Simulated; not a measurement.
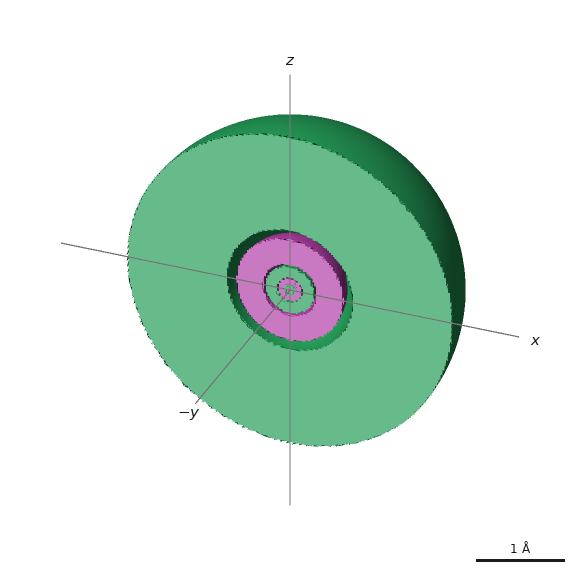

Figure 1. The 7s orbital of down spin. The surface of constant |ψ| that holds about 90 % of the electron is drawn, green where ψ is positive and pink where it is negative, with the half in front of the xz plane cut away and the cut face painted. The radial function comes from the spherical calculation and is multiplied by a real spherical harmonic; the overall sign is chosen so that the largest lobe of P(r) is positive; at the scalar-relativistic level it is the large component. It has no angular node and 6 radial nodes, at r = 0.0121, 0.0514, 0.133, 0.288, 0.595 and 1.34 bohr; only the outer 3 can be made out at this scale. The outermost maximum of P² lies at 2.46 bohr, ⟨r⟩ = 2.68 bohr, 90 % of the charge lies within 3.77 bohr, and the eigenvalue is −27.4 eV (the orbital is empty).

Atomic calculation for Rf³⁺

The rutherfordium ion Rf³⁺ in the configuration [Rn] 5f14 7s1 (high spin). Computed at this level: scalar-relativistic Kohn-Sham, PBE, spin-polarised, spherical densities, finite nucleus (the in-house radial solver).

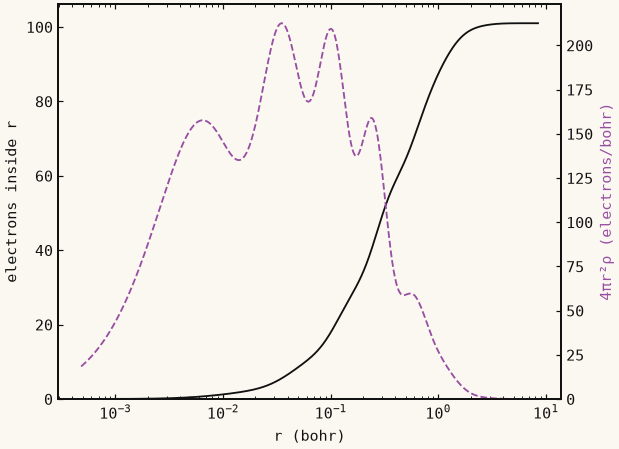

Figure 2. The number of electrons inside radius r (solid) and the radial density 4πr²ρ (dashed). The count levels off at 101 electrons. Half of them lie within 0.311 bohr, 90 % within 1.15 bohr and 99 % within 2.36 bohr. The radial density has minima at 0.0140, 0.0621, 0.173 and 0.477 bohr, where the count stands at 1.8, 10.6, 30.2 and 63.2; these part the shells that the density resolves.

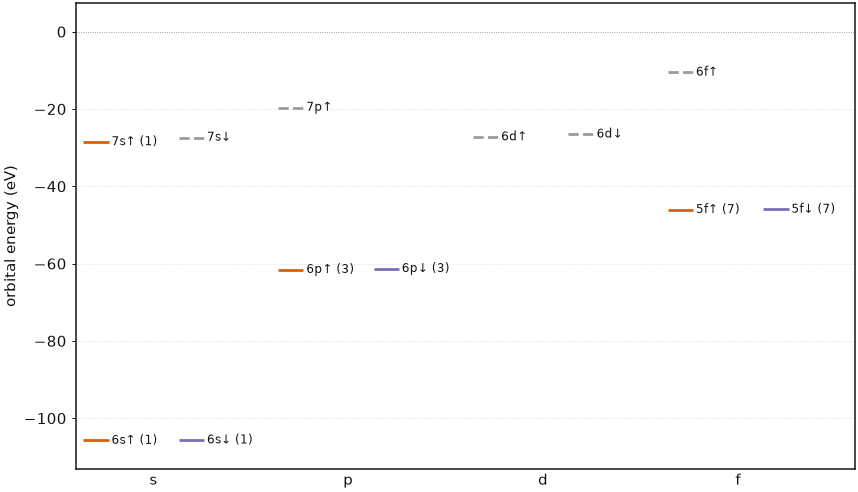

Figure 3. The outer levels are drawn by angular momentum (occupations in brackets, up spins at the left of each column and down spins at the right, empty levels dashed). The highest occupied level is 7s up at −28.4 eV. The highest 3 occupied levels, from the top down, are 7s up (−28.4 eV), 5f down (−45.9 eV), 5f up (−46.0 eV). The lowest empty level drawn is 7s down at −27.4 eV. The largest exchange splitting (down less up) among the shells drawn in both spins is that of 7s, 1.03 eV.

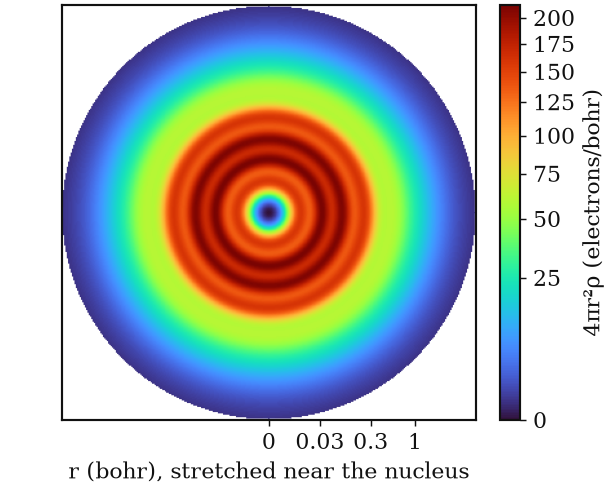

Figure 4. The radial density 4πr²ρ as a disc about the nucleus, with the radius drawn as r to the power 0.3. There are 5 maxima, at r = 0.00650, 0.0352, 0.100, 0.240 and 0.551 bohr, parted by minima at 0.0140, 0.0621, 0.173 and 0.477 bohr, inside which lie 1.8, 10.6, 30.2 and 63.2 electrons. The outermost maximum rises little above the minimum before it. The configuration has 7 principal shells, so not every shell has a maximum of its own.

These pictures come from the run below.

**The input**
```
Z 104
configuration [Rn] 5f14 7s1 6d0 7p0 6f0
relativity scalar-relativistic
functional pbe,pbe
spin polarised
nucleus finite rms 5.9532 fm
c 137.035999084
```

Energies in input and log are in hartree, lengths in bohr (the nuclear radius in fm).

**Log**
```
1s      1   1.0000       -5794.40821453
2s      1   1.0000       -1139.51235689
2p      1   3.0000        -898.17636061
3s      1   1.0000        -299.38198350
3p      1   3.0000        -234.15981916
3d      1   5.0000        -188.07798416
4s      1   1.0000         -82.34247111
4p      1   3.0000         -61.15647586
4d      1   5.0000         -43.59070867
4f      1   7.0000         -26.29346023
5s      1   1.0000         -20.28886831
5p      1   3.0000         -13.41200297
5d      1   5.0000          -7.27692617
5f      1   7.0000          -1.68979912
6s      1   1.0000          -3.88387630
6p      1   3.0000          -2.26012730
7s      1   1.0000          -1.04460004
6d      1   0.0000          -0.99836974
7p      1   0.0000          -0.72261713
6f      1   0.0000          -0.38323860
1s      2   1.0000       -5794.40763127
2s      2   1.0000       -1139.51202416
2p      2   3.0000        -898.17607055
3s      2   1.0000        -299.38178536
3p      2   3.0000        -234.15963697
3d      2   5.0000        -188.07777808
4s      2   1.0000         -82.34208391
4p      2   3.0000         -61.15601683
4d      2   5.0000         -43.59020394
4f      2   7.0000         -26.29301854
5s      2   1.0000         -20.28839175
5p      2   3.0000         -13.41149071
5d      2   5.0000          -7.27603145
5f      2   7.0000          -1.68704603
6s      2   1.0000          -3.88039090
6p      2   3.0000          -2.25088543
7s      2   0.0000          -1.00661638
6d      2   0.0000          -0.97200668
7p      2   0.0000          -0.67690802
6f      2   0.0000          -0.33531923
Etot -38459.30245363733
Ekin 48101.01102445234
Encl -99894.03688218984
Eh 13925.505174829068
Exc -591.781770728891
err 1.5163845019012144e-08
it 15
```

**Orbitals**

```tsv
orbital	occupation	energy (eV)	⟨r⟩ (bohr)	outer maximum (bohr)
1s up	1	−157673.9	0.01124	0.00635
1s down	1	−157673.9	0.01124	0.00635
2s up	1	−31007.7	0.04712	0.0395
2s down	1	−31007.7	0.04712	0.0395
2p up	3	−24440.6	0.04576	0.0352
2p down	3	−24440.6	0.04576	0.0352
3s up	1	−8146.6	0.1222	0.113
3s down	1	−8146.6	0.1222	0.113
3p up	3	−6371.8	0.1295	0.119
3p down	3	−6371.8	0.1295	0.119
3d up	5	−5117.9	0.1187	0.0980
3d down	5	−5117.9	0.1187	0.0980
4s up	1	−2240.7	0.2615	0.250
4s down	1	−2240.6	0.2615	0.250
4p up	3	−1664.2	0.2876	0.274
4p down	3	−1664.1	0.2875	0.274
4d up	5	−1186.2	0.2969	0.276
4d down	5	−1186.1	0.2969	0.276
4f up	7	−715.482	0.2850	0.235
4f down	7	−715.469	0.2850	0.235
5s up	1	−552.088	0.5253	0.505
5s down	1	−552.075	0.5253	0.505
5p up	3	−364.959	0.5998	0.570
5p down	3	−364.945	0.5998	0.570
5d up	5	−198.015	0.6882	0.632
5d down	5	−197.991	0.6881	0.632
6s up	1	−105.686	1.138	1.05
6s down	1	−105.591	1.137	1.05
6p up	3	−61.501	1.436	1.28
6p down	3	−61.250	1.430	1.28
5f up	7	−45.982	0.9342	0.741
5f down	7	−45.907	0.9319	0.741
7s up	1	−28.425	2.700	2.47
7s down	0	−27.391	2.675	2.46
6d up	0	−27.167	2.129	1.78
6d down	0	−26.450	2.100	1.76
7p up	0	−19.663	3.457	3.19
6f up	0	−10.428	4.418	3.93
```

**Slater integrals of the outer shells (hartree)**

| integral | value |
| --- | --- |
| F0(7s,7s) | 0.3331 |
| F0(7s,5f) | 0.4198 |
| G3(7s,5f) | 0.0237 |
| F0(7s,6p) | 0.3992 |
| G1(7s,6p) | 0.0497 |
| F0(7s,6s) | 0.4115 |
| G0(7s,6s) | 0.0190 |
| F0(7s,6d) | 0.3655 |
| G2(7s,6d) | 0.1405 |
| F0(5f,5f) | 0.9727 |
| F2(5f,5f) | 0.4855 |
| F4(5f,5f) | 0.3187 |
| F6(5f,5f) | 0.2347 |
| F0(5f,6p) | 0.7245 |
| F2(5f,6p) | 0.3041 |
| G2(5f,6p) | 0.1780 |
| G4(5f,6p) | 0.1345 |
| F0(5f,6s) | 0.8538 |
| G3(5f,6s) | 0.2498 |
| F0(5f,6d) | 0.5268 |

**Summary**

- outcome: converged
- total energy: −38459.3025 hartree
- kinetic energy: 48101.0110 hartree
- electron–nucleus energy: −99894.0369 hartree
- Hartree energy: 13925.5052 hartree
- exchange–correlation energy: −591.781771 hartree
- radius at density 0.001 e/bohr³: 3.80 bohr
- SCF iterations: 15
- hardware: 1 CPU thread, shared host
- wall time: 7.7 s
